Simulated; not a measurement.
# States across Ru/BeO/Zn

The density of states of Ru/BeO/Zn, layer by layer along the current (PBE). Dotted lines bound the barrier, the dashed one is the Fermi level; the scale's end colour stands for higher values too. The parts are Ru hcp (0001), BeO zinc blende (111) and Zn hcp (0001). To fit on one net, parts of the stack are strained in the plane by up to 1.9 %. The stack stands between vacuum, so its outermost layers are free surfaces.

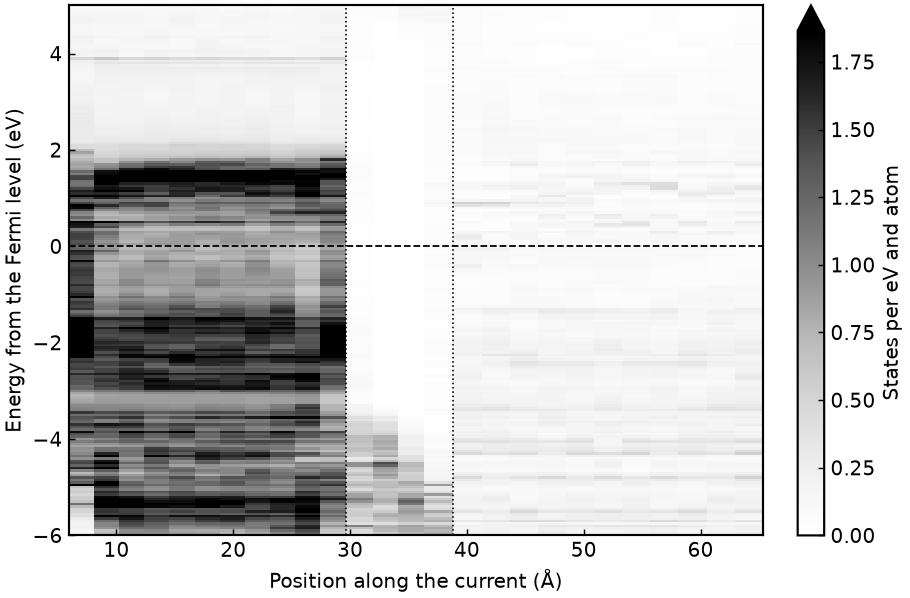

Within 0.15 eV of the Fermi level the layers inside the left electrode have 0.66 to 1.0 states per eV and atom and those inside the right one 0.083 to 0.16; the barrier's first layer has 0.022 (Be/O), its last one 0.070 (Be/O), and those between them about 0.0013. States of a metal reach a little way into an insulator beside it; here few of them are left in the middle.

Values given without a source come from calculations.

Run time: 3.5 min on 4 threads of Arm Neoverse V1, shared host (SCF, transmission and DOS, PBE, Be4Zn11Ru11O4, 30 atoms, k-mesh 12×12×1, cutoff 420 eV).
